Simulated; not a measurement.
# CH₆BNSSi: a changed input and its effect

System: CH₆BNSSi.
Method of the first run: RKS SPW92 (LDA)/def2-TZVPP.

The geometry comes from this level: PBE0-D4/def2-TZVP. Text and figures count atoms from 1; the logs count them from 0 in places.

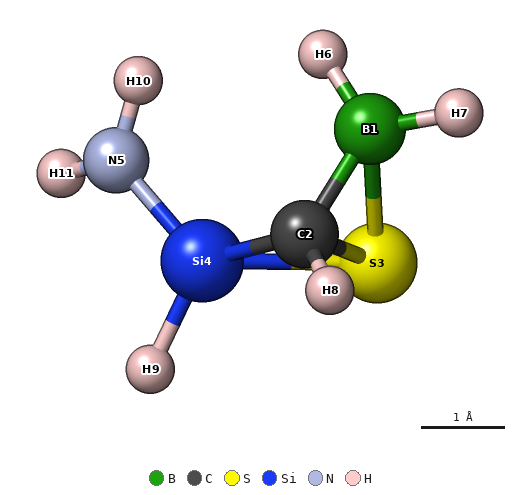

The input geometry (ball-and-stick view, seen at a tilt; atoms are numbered from 1 in the order of the input).

## Input, the first run
```yaml
crystal:
  periodic: [false, false, false]
  atoms:
    - {symbol: B, position_ang: [-0.248710, -1.567103, 0.554352]}
    - {symbol: C, position_ang: [0.017800, -0.188664, 1.242852]}
    - {symbol: S, position_ang: [-1.745013, -0.157343, 0.452214]}
    - {symbol: Si, position_ang: [-0.046662, 1.083271, -0.042647]}
    - {symbol: N, position_ang: [0.861223, 0.927551, -1.454644]}
    - {symbol: H, position_ang: [0.186111, -1.780604, -0.544926]}
    - {symbol: H, position_ang: [-0.609265, -2.487856, 1.230027]}
    - {symbol: H, position_ang: [0.002554, -0.021679, 2.314028]}
    - {symbol: H, position_ang: [-0.283300, 2.509684, 0.248849]}
    - {symbol: H, position_ang: [1.129544, 0.015364, -1.788222]}
    - {symbol: H, position_ang: [0.801118, 1.610478, -2.191181]}
basis:
  gaussian: {orbitals: def2-TZVPP}
hamiltonian: {xc: lda}
output: {orbitals: {seedname: orbitals}}
```

Hardware: 4 CPU threads, shared host.

## Output (the first run)
```
Functional definition: SPW92
  exchange = slater_x
  correlation = pw_c
1430 factors; their error is unknown
mean field evaluation 1: about -21894.2002 eV, gradient 1.0e2 eV
mean field evaluation 2: about -21777.7007 eV, gradient 2.1e2 eV
mean field evaluation 4: about -21915.7651 eV, gradient 2.6e1 eV
mean field evaluation 8: about -21917.7003 eV, gradient 3.2e-1 eV
mean field evaluation 16: about -21917.6758 eV, gradient 1.2e-3 eV
mean field -21917.67579439 eV, -805.4597291097 hartree, gradient 8.6e-5 eV, S^2 0.000000; 0 other end points of the search recorded, 0 dependent functions left out
reference -21917.67583638 eV, -805.4597306529 hartree; 27, 27 occupied and 234, 234 virtual orbitals, 1430 factors
Total energy: -21917.67583638 eV, -805.4597306529 hartree
```

For the second run the input was changed thus:
```diff
-hamiltonian: {xc: lda}
+hamiltonian: {xc: hse06, dispersion: d4}
```

What does this change do to the results?

The total energies belong to different models, so their difference says nothing on which is more stable or more accurate. The HOMO goes from −6.48 to −7.17 eV. The LUMO goes from −1.53 to −0.70 eV.

## Output (the second run)
```
Functional definition: HSE06
  parameter a = 0.25
  parameter omega = 0.11/bohr
  exchange = pbe_x - a*pbe_x_sr(omega) + a*exact_x_sr(omega)
  correlation = pbe_c
1464 factors; their error is unknown
123 factors; integrals over basis functions are off by at most 3.7e-7 eV
mean field evaluation 1: about -21990.6607 eV, gradient 8.1e1 eV
mean field evaluation 2: about -21953.8979 eV, gradient 1.4e2 eV
mean field evaluation 4: about -22004.7764 eV, gradient 1.1e1 eV
mean field evaluation 8: about -22005.1034 eV, gradient 2.5e-1 eV
mean field evaluation 16: about -22005.1296 eV, gradient 3.4e-4 eV
mean field -22005.12964673 eV, -808.6735989046 hartree, gradient 7.6e-5 eV, S^2 0.000000; 0 other end points of the search recorded, 0 dependent functions left out
reference -22005.12969096 eV, -808.6736005302 hartree; 27, 27 occupied and 234, 234 virtual orbitals, 1464 factors
Total energy: -22005.36239432 eV, -808.6821522210 hartree
```

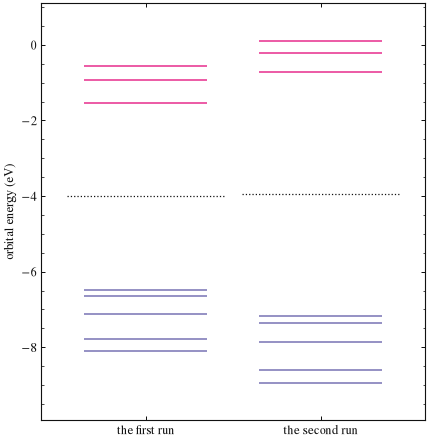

The five highest filled and three lowest empty orbital energies of the two runs; the dotted lines part filled from empty levels. The HOMO–LUMO gap is 4.95 eV in the first run and 6.46 eV in the second run.

## The two runs side by side

```tsv
quantity	the first run	the second run
outcome	converged	converged
total energy (hartree)	−805.459731	−808.682152
HOMO (eV)	−6.48	−7.17
LUMO (eV)	−1.53	−0.70
basis functions	261	261
wall time (shared host)	1.1 s	2.7 s
```
